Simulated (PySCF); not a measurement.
# CHF₃W: NMR shieldings, spin-spin couplings, relativistic core levels

Aim: compute the NMR shieldings, spin-spin couplings, relativistic core levels of CHF₃W (`[CH]#[W]([F])([F])[F]`).

Computed with PySCF 2.14.0 and routines of our own; the level stands in each step. Atoms count from 0.

## Step 1: The system as given

6 atoms, charge 0, multiplicity 1; geometry from: GFN2-xTB.

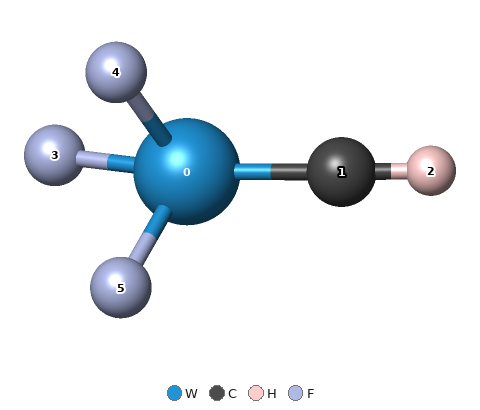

The starting geometry (tungsten blue, carbon dark grey, hydrogen pink, fluorine light blue); sticks join atoms by distance alone.

## Step 2: Relaxing the molecule at PBE0-D3(BJ)/def2-SVP

What the job is given:

```
{"job": {"xc": "PBE0", "basis": "def2-SVP", "d3": "d3bj", "grid": 1, "maxiter": 30, "shake": 0.03, "kind": "geom"}, "charge": 0, "multiplicity": 1}
W      0.477750    -0.072030    -0.249150
C     -0.258970    -0.041630     1.568890
H     -0.336720    -0.054970     2.635390
F      1.509810     0.039030    -1.780610
F     -0.662970     1.315910    -1.110650
F     -0.665770    -1.282330    -1.133150
```

Started as:

```console
> OMP_NUM_THREADS=1 python heavy_run.py task.json out
```

This one command runs all jobs of the session in turn.

The log of the run:

```text
step   0  E = -404.67820081  max force = 0.176685
step   1  E = -404.73269068  max force = 0.091087
step   2  E = -404.76845873  max force = 0.050134
step   3  E = -404.80149198  max force = 0.058429
step   4  E = -404.80976091  max force = 0.036107
step   5  E = -404.81366280  max force = 0.029656
step   6  E = -404.81863256  max force = 0.029828
step   7  E = -404.81934456  max force = 0.022458
step   8  E = -404.82121303  max force = 0.008718
step   9  E = -404.82133398  max force = 0.002229
step  10  E = -404.82134137  max force = 0.001567
step  11  E = -404.82135441  max force = 0.001282
step  12  E = -404.82135856  max force = 0.000220
optimisation converged
```

Wall time 2.4 min (1 thread of AMD EPYC, shared host); peak memory 0.36 GiB.

Step by step:

```
step  energy from step 0 (eV)  largest force component (eV/Å)
   0                   0.0000                          9.0855
   1                  -1.4827                          4.6839
   2                  -2.4560                          2.5780
   3                  -3.3549                          3.0045
   4                  -3.5799                          1.8567
   5                  -3.6861                          1.5250
   6                  -3.8213                          1.5338
   7                  -3.8407                          1.1548
   8                  -3.8916                          0.4483
   9                  -3.8949                          0.1146
  10                  -3.8951                          0.0806
  11                  -3.8954                          0.0659
  12                  -3.8955                          0.0113
```

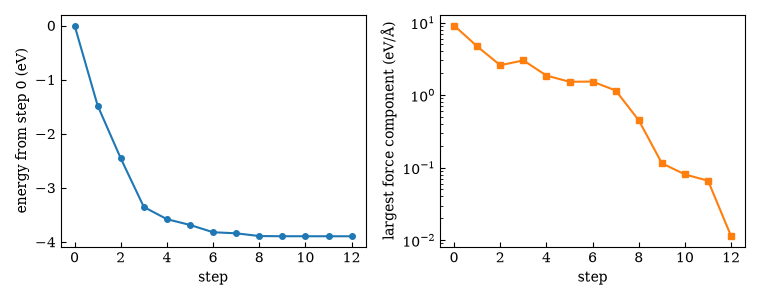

Energy and force, step by step.

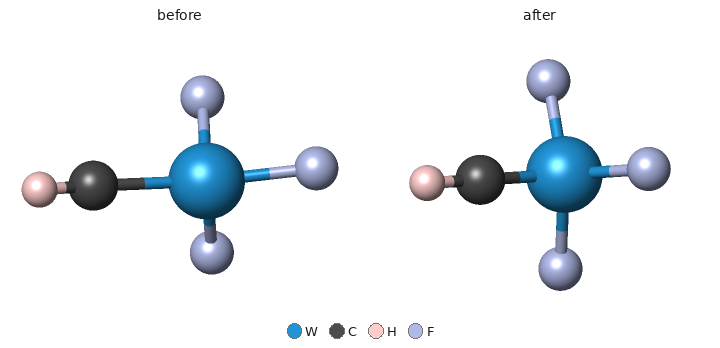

Before and after, at one scale.

Distances of close pairs at the start and the end, largest changes first:

```
 bond  before (Å)  after (Å)  change (Å)
W0–C1       1.962      1.731      -0.231
W0–F4       1.992      1.867      -0.126
C1–H2       1.069      1.092      +0.023
W0–F5       1.885      1.867      -0.018
W0–F3       1.850      1.866      +0.016
```

The end geometry stands in the next job.

```
                         at the end point                value
  point group (found at 0.08 Å tolerance)                  C3v
rotational constants (GHz, main isotopes)  3.399, 3.390, 2.696
                        dipole moment (D)                 0.07
```

## Step 3: NMR shieldings: PBE/pcJ-1 W:dyall-v2z, spin–orbit

What the job is given:

```
{"job": {"kind": "hnmr", "xc": "PBE", "basis": {"default": "pcJ-1", "W": "dyall-v2z"}, "rel": "so"}, "charge": 0, "multiplicity": 1}
W      0.021924    -0.015463    -0.549110
C     -0.016244    -0.021021     1.181644
H     -0.040823    -0.020968     2.273573
F      1.843956     0.008298    -0.952359
F     -0.889969     1.548387    -1.005059
F     -0.855714    -1.595254    -1.017969
```

Level: PBE/pcJ-1 W:dyall-v2z GIAO NMR shielding, X2C with spin-orbit coupling, screened-nuclear two-electron part, Gaussian nuclei, gas phase.

The log of the run:

```text
spin-free SCF
coarse grid: 32488 points
cycle   1  E = -16480.3548469969  dE =  9.077e-01  |g| = 3.753e+00  |ddm| = 2.536e+00
cycle   2  E = -16462.7789509728  dE =  1.758e+01  |g| = 1.208e+01  |ddm| = 1.582e+01
cycle   3  E = -16481.4120260405  dE = -1.863e+01  |g| = 2.126e+00  |ddm| = 1.344e+01
cycle   4  E = -16481.8091460506  dE = -3.971e-01  |g| = 1.261e+00  |ddm| = 1.944e+00
cycle   5  E = -16481.9845344419  dE = -1.754e-01  |g| = 1.005e+00  |ddm| = 1.360e+00
cycle   6  E = -16482.1697341877  dE = -1.852e-01  |g| = 4.460e-01  |ddm| = 4.408e-01
cycle   7  E = -16482.2070067759  dE = -3.727e-02  |g| = 1.020e-01  |ddm| = 3.118e-01
cycle   8  E = -16482.2088571405  dE = -1.850e-03  |g| = 3.515e-02  |ddm| = 9.515e-02
cycle   9  E = -16482.2089636600  dE = -1.065e-04  |g| = 2.488e-02  |ddm| = 2.615e-02
cycle  10  E = -16482.2090636258  dE = -9.997e-05  |g| = 5.060e-03  |ddm| = 1.393e-02
cycle  11  E = -16482.2090676485  dE = -4.023e-06  |g| = 2.771e-03  |ddm| = 2.557e-03
final grid: 66984 points
cycle  12  E = -16482.2098883129  dE = -5.353e-05  |g| = 6.870e-02  |ddm| = 1.051e-02
cycle  13  E = -16482.2088015175  dE =  1.087e-03  |g| = 7.577e-02  |ddm| = 5.366e-02
cycle  14  E = -16482.2061898238  dE =  2.612e-03  |g| = 1.383e-01  |ddm| = 1.264e-01
cycle  15  E = -16482.2099300897  dE = -3.740e-03  |g| = 1.208e-03  |ddm| = 8.094e-02
cycle  16  E = -16482.2099302217  dE = -1.320e-07  |g| = 8.834e-04  |ddm| = 1.263e-03
cycle  17  E = -16482.2099303309  dE = -1.092e-07  |g| = 4.257e-04  |ddm| = 5.807e-04
cycle  18  E = -16482.2099303626  dE = -3.163e-08  |g| = 7.602e-05  |ddm| = 3.110e-04
cycle  19  E = -16482.2099303636  dE = -1.004e-09  |g| = 1.539e-05  |ddm| = 4.646e-05
converged SCF energy = -16482.2099303636
two-component SCF
cycle   1  E = -16474.8995348786  dE = -1.647e+04  |FDS-SDF| = 4.288e+02
cycle   2  E = -16494.1866372702  dE = -1.929e+01  |FDS-SDF| = 5.861e-01
cycle   3  E = -16494.1848254050  dE =  1.812e-03  |FDS-SDF| = 1.951e-01
cycle   4  E = -16494.1544801315  dE =  3.035e-02  |FDS-SDF| = 4.827e-01
cycle   5  E = -16494.1814916387  dE = -2.701e-02  |FDS-SDF| = 1.538e-01
cycle   6  E = -16494.1869536170  dE = -5.462e-03  |FDS-SDF| = 1.775e-02
cycle   7  E = -16494.1869884315  dE = -3.481e-05  |FDS-SDF| = 1.210e-02
cycle   8  E = -16494.1870122991  dE = -2.387e-05  |FDS-SDF| = 8.252e-04
cycle   9  E = -16494.1870123502  dE = -5.115e-08  |FDS-SDF| = 2.026e-04
cycle  10  E = -16494.1870123593  dE = -9.033e-09  |FDS-SDF| = 6.033e-05
converged, E = -16494.1870123593

Field gradients (au) and densities at the nuclei (bohr^-3)
atom        Vxx        Vyy        Vzz        centre      nuclear mean
  0 W      1.0035     1.0565    -2.0599    1429922.283    1325727.871
  1 C      0.1001     0.1015    -0.2016        126.543        126.541
  2 H     -0.1541    -0.1541     0.3082          0.456          0.456
  3 F      0.0039     0.9493    -0.9532        450.296        450.276
  4 F      0.0037     0.9495    -0.9532        450.296        450.276
  5 F      0.0037     0.9489    -0.9526        450.296        450.276
without picture change
  0 W                           -0.8379                   3653214.356

Core orbital energies (eV)
atom   shell        mean    spread
  0 W  1s       -69244.924   0.000
  0 W  2s       -11950.777   0.000
  0 W  3s        -2753.747   0.000
  0 W  4s         -569.034   0.000
  0 W  5s          -80.173   0.000
  0 W  2p1/2    -11426.787   0.000
  0 W  2p3/2    -10081.443   0.036
  0 W  3p1/2     -2521.024   0.000
  0 W  3p3/2     -2229.493   0.057
  0 W  4p1/2      -472.552   0.000
  0 W  4p3/2      -404.903   0.146
  0 W  5p1/2       -51.750   0.000
  0 W  5p3/2       -42.096   0.261
  0 W  3d3/2     -1838.316   0.051
  0 W  3d5/2     -1775.157   0.067
  0 W  4d3/2      -246.576   0.156
  0 W  4d5/2      -234.048   0.202
  0 W  4f5/2       -35.714   0.246
  0 W  4f7/2       -33.513   0.277

vertical triplet (scalar unrestricted SCF): 3.404 eV

Shielding tensors (ppm)
atom      isotropic    diamagn.    paramagn.     s11        s22        s33       span
  0 W      4169.72     7761.10    -3591.38    3442.57    3445.27    5621.32    2178.74
  1 C      -101.25      252.09     -353.34    -213.71    -213.32     123.28     336.99
  2 H        25.15       27.96       -2.81      22.81      22.84      29.82       7.01
  3 F       105.97      476.67     -370.70    -307.33      94.16     531.08     838.41
  4 F       105.92      476.67     -370.75    -307.72      94.59     530.89     838.60
  5 F       105.77      476.67     -370.90    -307.46      94.60     530.16     837.62
```

It took 3.3 min on 1 thread of AMD EPYC, shared host; peak memory 1.3 GiB.

Key values:

```
                       quantity        value
energy from spin-orbit coupling  -11.9771 Eh
```

The fields below are evaluated on a grid from the run's orbitals.

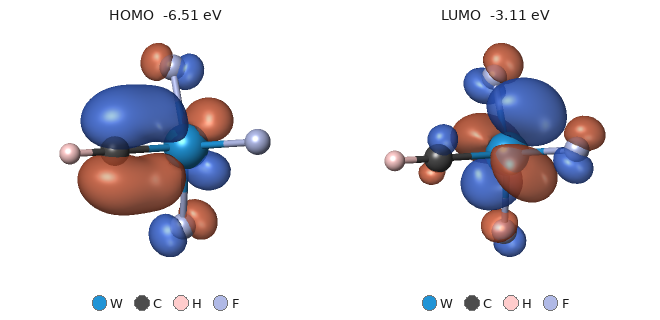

Frontier orbitals at PBE/dyall-v2z+pcJ-1; each surface holds 70 % of the orbital's density, blue and red mark the sign.

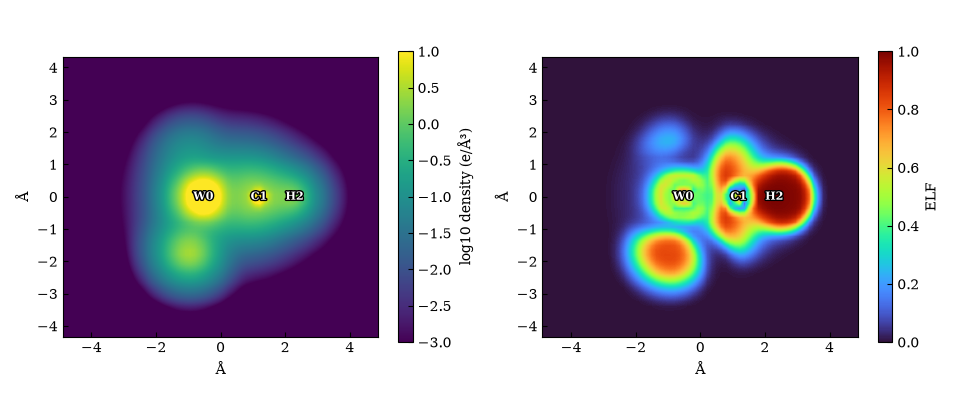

Density (left) and ELF (right) in a plane through or near 3 of the atoms.

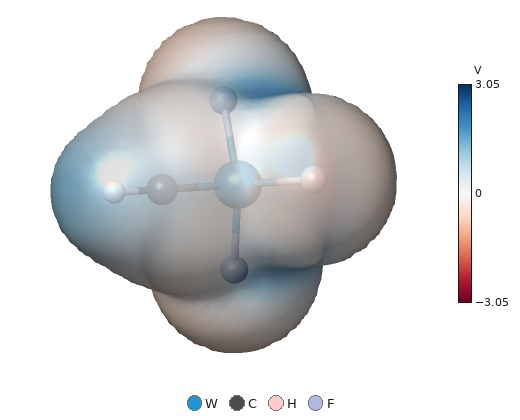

The potential that a unit positive charge feels on the 0.002 e/bohr³ surface, from -0.63 V near F5 to 3.05 V near W0.

## Step 4: Spin-spin couplings: PBE/pcJ-1 W:dyall-v2z, spin–orbit

What the job is given:

```
{"job": {"kind": "hj", "xc": "PBE", "basis": {"default": "pcJ-1", "W": "dyall-v2z"}, "rel": "so", "atoms": [0]}, "charge": 0, "multiplicity": 1}
W      0.021924    -0.015463    -0.549110
C     -0.016244    -0.021021     1.181644
H     -0.040823    -0.020968     2.273573
F      1.843956     0.008298    -0.952359
F     -0.889969     1.548387    -1.005059
F     -0.855714    -1.595254    -1.017969
```

Method: PBE/pcJ-1 W:dyall-v2z indirect spin-spin coupling, X2C with spin-orbit coupling, screened-nuclear two-electron part, Gaussian nuclei, gas phase.

The log of the run:

```text
spin-free SCF
coarse grid: 32488 points
cycle   1  E = -16480.3548469969  dE =  9.077e-01  |g| = 3.753e+00  |ddm| = 2.536e+00
cycle   2  E = -16462.7789509728  dE =  1.758e+01  |g| = 1.208e+01  |ddm| = 1.582e+01
cycle   3  E = -16481.4120260405  dE = -1.863e+01  |g| = 2.126e+00  |ddm| = 1.344e+01
cycle   4  E = -16481.8091460506  dE = -3.971e-01  |g| = 1.261e+00  |ddm| = 1.944e+00
cycle   5  E = -16481.9845344419  dE = -1.754e-01  |g| = 1.005e+00  |ddm| = 1.360e+00
cycle   6  E = -16482.1697341877  dE = -1.852e-01  |g| = 4.460e-01  |ddm| = 4.408e-01
cycle   7  E = -16482.2070067759  dE = -3.727e-02  |g| = 1.020e-01  |ddm| = 3.118e-01
cycle   8  E = -16482.2088571405  dE = -1.850e-03  |g| = 3.515e-02  |ddm| = 9.515e-02
cycle   9  E = -16482.2089636600  dE = -1.065e-04  |g| = 2.488e-02  |ddm| = 2.615e-02
cycle  10  E = -16482.2090636258  dE = -9.997e-05  |g| = 5.060e-03  |ddm| = 1.393e-02
cycle  11  E = -16482.2090676485  dE = -4.023e-06  |g| = 2.771e-03  |ddm| = 2.557e-03
final grid: 66984 points
cycle  12  E = -16482.2098883129  dE = -5.353e-05  |g| = 6.870e-02  |ddm| = 1.051e-02
cycle  13  E = -16482.2088015175  dE =  1.087e-03  |g| = 7.577e-02  |ddm| = 5.366e-02
cycle  14  E = -16482.2061898238  dE =  2.612e-03  |g| = 1.383e-01  |ddm| = 1.264e-01
cycle  15  E = -16482.2099300897  dE = -3.740e-03  |g| = 1.208e-03  |ddm| = 8.094e-02
cycle  16  E = -16482.2099302217  dE = -1.320e-07  |g| = 8.834e-04  |ddm| = 1.263e-03
cycle  17  E = -16482.2099303309  dE = -1.092e-07  |g| = 4.257e-04  |ddm| = 5.807e-04
cycle  18  E = -16482.2099303626  dE = -3.163e-08  |g| = 7.602e-05  |ddm| = 3.110e-04
cycle  19  E = -16482.2099303636  dE = -1.004e-09  |g| = 1.539e-05  |ddm| = 4.646e-05
converged SCF energy = -16482.2099303636
two-component SCF
cycle   1  E = -16474.8995348786  dE = -1.647e+04  |FDS-SDF| = 4.288e+02
cycle   2  E = -16494.1866372702  dE = -1.929e+01  |FDS-SDF| = 5.861e-01
cycle   3  E = -16494.1848254050  dE =  1.812e-03  |FDS-SDF| = 1.951e-01
cycle   4  E = -16494.1544801315  dE =  3.035e-02  |FDS-SDF| = 4.827e-01
cycle   5  E = -16494.1814916387  dE = -2.701e-02  |FDS-SDF| = 1.538e-01
cycle   6  E = -16494.1869536170  dE = -5.462e-03  |FDS-SDF| = 1.775e-02
cycle   7  E = -16494.1869884315  dE = -3.481e-05  |FDS-SDF| = 1.210e-02
cycle   8  E = -16494.1870122991  dE = -2.387e-05  |FDS-SDF| = 8.252e-04
cycle   9  E = -16494.1870123502  dE = -5.115e-08  |FDS-SDF| = 2.026e-04
cycle  10  E = -16494.1870123593  dE = -9.033e-09  |FDS-SDF| = 6.033e-05
converged, E = -16494.1870123593

Indirect spin-spin couplings
  i        j     bonds      J/Hz   K/1e19 T2/J   anisotropy/Hz
  0 183W    1  13C    1      335.58     2633.86        84.4
  0 183W    2   1H    2       74.24      146.54         6.8
  0 183W    3  19F    1     -122.11     -256.09      1090.4
  0 183W    4  19F    1     -123.03     -258.01      1089.5
  0 183W    5  19F    1     -123.52     -259.04      1088.1
```

Wall time 1.9 min (1 thread of AMD EPYC, shared host); peak memory 1.1 GiB.

In short:

```
                       quantity        value
energy from spin-orbit coupling  -11.9771 Eh
```

## Step 5: Relativistic core levels: PBE/pcJ-1 W:dyall-v2z, spin–orbit

What the job is given:

```
{"job": {"kind": "hxps", "xc": "PBE", "basis": {"default": "pcJ-1", "W": "dyall-v2z"}, "rel": "so", "holes": [[0, "4f"], [0, "4d"]]}, "charge": 0, "multiplicity": 1}
W      0.021924    -0.015463    -0.549110
C     -0.016244    -0.021021     1.181644
H     -0.040823    -0.020968     2.273573
F      1.843956     0.008298    -0.952359
F     -0.889969     1.548387    -1.005059
F     -0.855714    -1.595254    -1.017969
```

Level: PBE/pcJ-1 W:dyall-v2z core ionisation, delta-SCF with one localised hole, X2C with spin-orbit coupling, screened-nuclear two-electron part, Gaussian nuclei, gas phase.

The log of the run:

```text
spin-free SCF
coarse grid: 32488 points
cycle   1  E = -16480.3548469969  dE =  9.077e-01  |g| = 3.753e+00  |ddm| = 2.536e+00
cycle   2  E = -16462.7789509728  dE =  1.758e+01  |g| = 1.208e+01  |ddm| = 1.582e+01
cycle   3  E = -16481.4120260405  dE = -1.863e+01  |g| = 2.126e+00  |ddm| = 1.344e+01
cycle   4  E = -16481.8091460506  dE = -3.971e-01  |g| = 1.261e+00  |ddm| = 1.944e+00
cycle   5  E = -16481.9845344419  dE = -1.754e-01  |g| = 1.005e+00  |ddm| = 1.360e+00
cycle   6  E = -16482.1697341877  dE = -1.852e-01  |g| = 4.460e-01  |ddm| = 4.408e-01
cycle   7  E = -16482.2070067759  dE = -3.727e-02  |g| = 1.020e-01  |ddm| = 3.118e-01
cycle   8  E = -16482.2088571405  dE = -1.850e-03  |g| = 3.515e-02  |ddm| = 9.515e-02
cycle   9  E = -16482.2089636600  dE = -1.065e-04  |g| = 2.488e-02  |ddm| = 2.615e-02
cycle  10  E = -16482.2090636258  dE = -9.997e-05  |g| = 5.060e-03  |ddm| = 1.393e-02
cycle  11  E = -16482.2090676485  dE = -4.023e-06  |g| = 2.771e-03  |ddm| = 2.557e-03
final grid: 66984 points
cycle  12  E = -16482.2098883129  dE = -5.353e-05  |g| = 6.870e-02  |ddm| = 1.051e-02
cycle  13  E = -16482.2088015175  dE =  1.087e-03  |g| = 7.577e-02  |ddm| = 5.366e-02
cycle  14  E = -16482.2061898238  dE =  2.612e-03  |g| = 1.383e-01  |ddm| = 1.264e-01
cycle  15  E = -16482.2099300897  dE = -3.740e-03  |g| = 1.208e-03  |ddm| = 8.094e-02
cycle  16  E = -16482.2099302217  dE = -1.320e-07  |g| = 8.834e-04  |ddm| = 1.263e-03
cycle  17  E = -16482.2099303309  dE = -1.092e-07  |g| = 4.257e-04  |ddm| = 5.807e-04
cycle  18  E = -16482.2099303626  dE = -3.163e-08  |g| = 7.602e-05  |ddm| = 3.110e-04
cycle  19  E = -16482.2099303636  dE = -1.004e-09  |g| = 1.539e-05  |ddm| = 4.646e-05
converged SCF energy = -16482.2099303636
two-component SCF
cycle   1  E = -16474.8995348786  dE = -1.647e+04  |FDS-SDF| = 4.288e+02
cycle   2  E = -16494.1866372702  dE = -1.929e+01  |FDS-SDF| = 5.861e-01
cycle   3  E = -16494.1848254050  dE =  1.812e-03  |FDS-SDF| = 1.951e-01
cycle   4  E = -16494.1544801315  dE =  3.035e-02  |FDS-SDF| = 4.827e-01
cycle   5  E = -16494.1814916387  dE = -2.701e-02  |FDS-SDF| = 1.538e-01
cycle   6  E = -16494.1869536170  dE = -5.462e-03  |FDS-SDF| = 1.775e-02
cycle   7  E = -16494.1869884315  dE = -3.481e-05  |FDS-SDF| = 1.210e-02
cycle   8  E = -16494.1870122991  dE = -2.387e-05  |FDS-SDF| = 8.252e-04
cycle   9  E = -16494.1870123502  dE = -5.115e-08  |FDS-SDF| = 2.026e-04
cycle  10  E = -16494.1870123593  dE = -9.033e-09  |FDS-SDF| = 6.033e-05
converged, E = -16494.1870123593

Field gradients (au) and densities at the nuclei (bohr^-3)
atom        Vxx        Vyy        Vzz        centre      nuclear mean
  0 W      1.0035     1.0565    -2.0599    1429922.283    1325727.871
  1 C      0.1001     0.1015    -0.2016        126.543        126.541
  2 H     -0.1541    -0.1541     0.3082          0.456          0.456
  3 F      0.0039     0.9493    -0.9532        450.296        450.276
  4 F      0.0037     0.9495    -0.9532        450.296        450.276
  5 F      0.0037     0.9489    -0.9526        450.296        450.276
without picture change
  0 W                           -0.8379                   3653214.356

Core orbital energies (eV)
atom   shell        mean    spread
  0 W  1s       -69244.924   0.000
  0 W  2s       -11950.777   0.000
  0 W  3s        -2753.747   0.000
  0 W  4s         -569.034   0.000
  0 W  5s          -80.173   0.000
  0 W  2p1/2    -11426.787   0.000
  0 W  2p3/2    -10081.443   0.036
  0 W  3p1/2     -2521.024   0.000
  0 W  3p3/2     -2229.493   0.057
  0 W  4p1/2      -472.552   0.000
  0 W  4p3/2      -404.903   0.146
  0 W  5p1/2       -51.750   0.000
  0 W  5p3/2       -42.096   0.261
  0 W  3d3/2     -1838.316   0.051
  0 W  3d5/2     -1775.157   0.067
  0 W  4d3/2      -246.576   0.156
  0 W  4d5/2      -234.048   0.202
  0 W  4f5/2       -35.714   0.246
  0 W  4f7/2       -33.513   0.277

hole in 4f7/2 of atom 0
cycle   1  E = -16492.1844787921  dE = -1.649e+04  |FDS-SDF| = 2.842e+00
cycle   2  E = -16486.9898094981  dE =  5.195e+00  |FDS-SDF| = 8.043e+00
cycle   3  E = -16491.7408316408  dE = -4.751e+00  |FDS-SDF| = 2.074e+00
cycle   4  E = -16492.4094996259  dE = -6.687e-01  |FDS-SDF| = 1.057e+00
cycle   5  E = -16492.3304075551  dE =  7.909e-02  |FDS-SDF| = 1.172e+00
cycle   6  E = -16492.6206800471  dE = -2.903e-01  |FDS-SDF| = 7.237e-02
cycle   7  E = -16492.6212759323  dE = -5.959e-04  |FDS-SDF| = 2.294e-02
cycle   8  E = -16492.6213367148  dE = -6.078e-05  |FDS-SDF| = 1.363e-02
cycle   9  E = -16492.6213471616  dE = -1.045e-05  |FDS-SDF| = 1.111e-02
cycle  10  E = -16492.6213687675  dE = -2.161e-05  |FDS-SDF| = 1.245e-03
cycle  11  E = -16492.6213692193  dE = -4.518e-07  |FDS-SDF| = 4.431e-04
cycle  12  E = -16492.6213692617  dE = -4.236e-08  |FDS-SDF| = 2.122e-04
converged, E = -16492.6213692617
hole in 4d5/2 of atom 0
cycle   1  E = -16484.7092311757  dE = -1.648e+04  |FDS-SDF| = 3.329e+00
cycle   2  E = -16478.9703546740  dE =  5.739e+00  |FDS-SDF| = 8.897e+00
cycle   3  E = -16484.0237869691  dE = -5.053e+00  |FDS-SDF| = 2.368e+00
cycle   4  E = -16485.0235330673  dE = -9.997e-01  |FDS-SDF| = 1.015e+00
cycle   5  E = -16484.8238687494  dE =  1.997e-01  |FDS-SDF| = 1.366e+00
cycle   6  E = -16485.2213951995  dE = -3.975e-01  |FDS-SDF| = 6.694e-02
cycle   7  E = -16485.2220210048  dE = -6.258e-04  |FDS-SDF| = 2.945e-02
cycle   8  E = -16485.2221046193  dE = -8.361e-05  |FDS-SDF| = 1.744e-02
cycle   9  E = -16485.2221330690  dE = -2.845e-05  |FDS-SDF| = 1.236e-02
cycle  10  E = -16485.2221589474  dE = -2.588e-05  |FDS-SDF| = 4.092e-03
cycle  11  E = -16485.2221618968  dE = -2.949e-06  |FDS-SDF| = 1.514e-03
cycle  12  E = -16485.2221623399  dE = -4.431e-07  |FDS-SDF| = 1.137e-04
cycle  13  E = -16485.2221623414  dE = -1.448e-09  |FDS-SDF| = 9.346e-05
converged, E = -16485.2221623414

Core binding energies (eV)
atom   line    delta-SCF   -orbital   splitting
  0 W  4f7/2      42.422      33.51     2.201
  0 W  4d5/2     243.826     234.05    12.528
```

Run time: 2.7 min. Hardware: 1 thread of AMD EPYC, shared host; peak memory 1.2 GiB.

From this job:

```
                       quantity        value
energy from spin-orbit coupling  -11.9771 Eh
```

(Part 1 of 2 ends here.)
